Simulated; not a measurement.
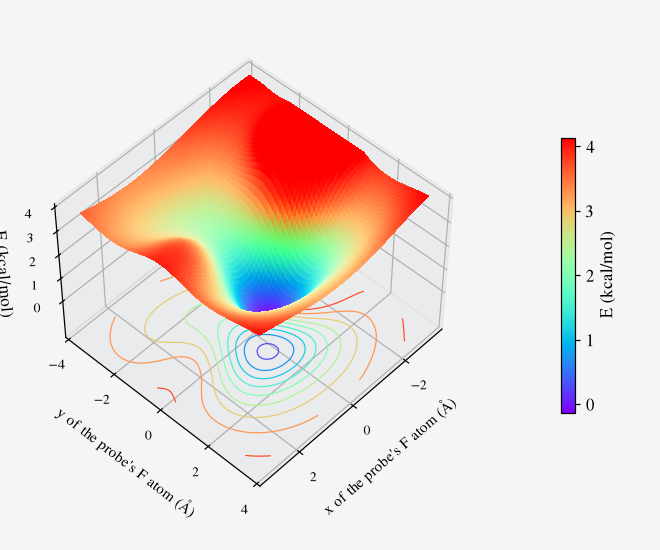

Energy landscape of AlClH₂O (SMILES [OH][AlH][Cl]) with the probe HF. The probe is moved over a plane parallel to the molecule's main plane, 2.70 Å above it. First axis: x of the probe's F atom. Second axis: y of the probe's F atom. Nothing is relaxed (molecule and probe rigid, the probe upright with F nearest the plane). Grid: 11 × 13 points. Points are written as (first, second). All energies are given in kcal/mol relative to the lowest grid point. These are results of RKS PBE-D4/def2-SVPD, not measurements.

Drawn: a relief with its contours projected below, any walls above the top of the colour scale cut off. Between grid points the surface is interpolated. 

> What does the map say about the system?

The lowest grid point is at (0.0 Å, 0.6 Å). The bottom of the well lies between grid points, at about (0.2 Å, 0.8 Å), about 0.13 kcal/mol lower on the interpolated surface. No other kind of well shows on this grid. The highest grid point, (−1.8 Å, −0.6 Å), lies 5.77 kcal/mol above the lowest. Fitted over the points near the minimum, the curvatures are about 0.11 and 0.15 eV/Å² along the soft and the stiff direction.

Each point was launched as `dft run input.yaml --threads 1 --pin off --max-ram 2560MiB --backend cpu --events-out ev --progress --plain --runs-dir out`. The whole map (143 points run) took 10 min on 1 thread of Arm Neoverse V2, on a shared host.
